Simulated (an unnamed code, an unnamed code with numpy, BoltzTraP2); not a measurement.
## MgTe2Pb (invented, CuAu-ordered zincblende type): Seebeck coefficient, 300 K against p-type doping, fitted and tested on a withheld row

System: MgTe2Pb (invented, CuAu-ordered zincblende type), 1 Mg, 1 Pb and 2 Te in the cell, space group P-4m2. Cell as run: a = 4.754, b = 4.754, c = 6.994 Å, angles 90.0, 90.0, 90.0°, 4 atoms. From the study “Carriers in MgTe2Pb (invented, CuAu-ordered zincblende type)”.

Method: DFT PBEsol, scalar-relativistic, plane waves, PAW (unnamed code). Settings shared by all rows: cutoff 420 eV. Semilocal functionals usually give gaps that are too small, and light masses that are too light along with them. Spin–orbit coupling is left out, which can shift and split bands of the heavier elements. The structure was built on a prototype and is not known to exist; its stability against other structures was not tested.

Boltzmann transport in rigid bands with a constant relaxation time, without phonon drag. Mean of the diagonal.

Computed values, one withheld:

```csv
p-type doping (cm⁻³),"Seebeck coefficient, 300 K (μV/K)"
1.000e17,593.6
1.000e18,?
3.000e18,303.3
1.000e19,206.1
3.000e19,128.0
1.000e20,68.6
3.000e20,66.2
1.000e21,55.3
```

**Question.** What Seebeck coefficient, 300 K should the row at p-type doping = 1.000e18 cm⁻³ hold? Fit a suitable law to the other rows.

**Law.** For a non-degenerate semiconductor the Seebeck coefficient moves by (k/e) ln 10 = 198 μV/K for each decade of carriers, a straight line in log10 n. Only rows with |S| over 200 μV/K (a picked bound, near the onset of degeneracy) and past any maximum of |S| are used. In symbols, S = c0 + c1 log10 n, with Seebeck coefficient, 300 K in μV/K.

**Fit.** Least squares on 3 rows: the means are 18.159 for log10 n and 367.667 for the value; the sums about the means are Sxx = 2.15169 and Sxy = -418.203. So c1 = Sxy/Sxx = -194.361 and c0 = 367.667 − c1 × 18.159 = 3897.06.

```csv
p-type doping (cm⁻³),log10 n,computed,fit,computed − fit
1.000e17,17,593.6,592.92,0.68
3.000e18,18.477,303.3,305.85,-2.55
1.000e19,19,206.1,204.20,1.90
```

The slope is -194 μV/K a decade, 98 % of the non-degenerate 198.

**Prediction.** At p-type doping = 1.000e18 cm⁻³, log10 n = 18, so the law predicts 398.56 μV/K. The computed value is 396.1 μV/K, 2.46 below the prediction (0.6 % of it). The row lies between fitted rows, so this is an interpolation.

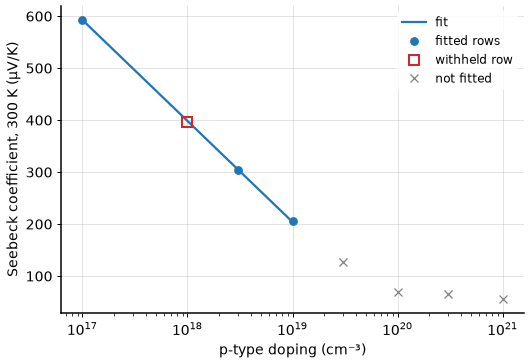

The rows, the fitted law and the withheld row.

Wall times in the study that this comes from, which may hold more runs than are used here (unnamed code, PBEsol, MgTe2Pb, 4 atoms, cutoff 420 eV), all on 2 threads of AMD EPYC 9R45 (Zen 5), shared host:

| run | k-mesh | dense mesh | runs | wall time |
| --- | --- | --- | --- | --- |
| SCF | 4×4×4 | – | 1 | 1.1 s |
| cell relaxation | 4×4×4 | – | 1 | 4.7 s |
| cell relaxation | 6×6×4 | – | 2 | 4.4 to 14 s each |
| SCF | 6×6×4 | – | 1 | 2.1 s |
| SCF, dense-mesh levels and bands, from a saved state | 6×6×4 | 12×12×8 | 1 | 13 s |
| SCF and states at listed k-points, from a saved state | 6×6×4 | – | 2 | 3.2 to 18 s each |

[Launcher and loader lines and one remark on files are left out of these logs.]

[Logs are printed without paths, hosts, clocks, repeated set-up lines and the standing remarks that a program may print on its own settings, such as how far it seeks lower states.]

[Hosts, paths, dates, database ids (printed as entryN), source tags and the programs' standing remarks are cut or masked in the printed files.]
